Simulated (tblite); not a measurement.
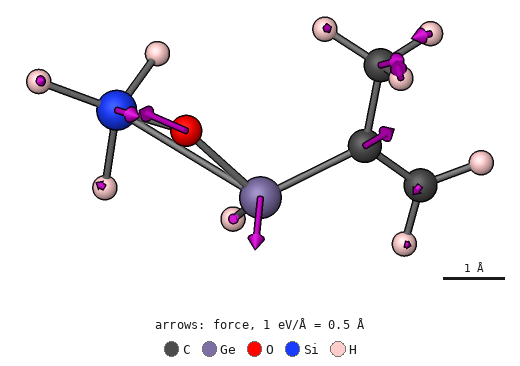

Starting geometry of C₃H₉GeOSi (multiplicity 2) with the computed forces as purple arrows. A ball-and-stick model, seen from a free direction.

Method: tblite, GFN2-xTB geometry optimisation, gas phase. 

**What follows when this structure is relaxed?**

It isn't relaxed: the largest force vector, on the O atom, is 2.60 eV/Å. The final displacements have little in common with the starting forces (cosine between the two patterns 0.27). After 141 geometry steps the energy has fallen by 22.8 kcal/mol. The largest move after the best rigid fit is that of an H atom, 1.55 Å. Largest moves by element: H 1.55 Å, O 1.25 Å, Ge 0.59 Å, Si 0.29 Å, C 0.26 Å. Some distances before and after: Ge–Si 2.809 → 3.349 Å, C–Ge 1.924 → 2.070 Å, O–Si 1.724 → 1.612 Å, Ge–H 1.564 → 1.630 Å. Bond angles that change, for instance: Ge–O–Si 106.1° → 160.9°, O–Ge–H 108.5° → 95.7°, C–Ge–O 112.4° → 99.9°. Among other motions, groups turn about Ge–O by about 160°, O–Si by about 155°, C–Ge by about 45°. The run took 1.4 s on 1 thread of Arm Neoverse N1, on a shared host.
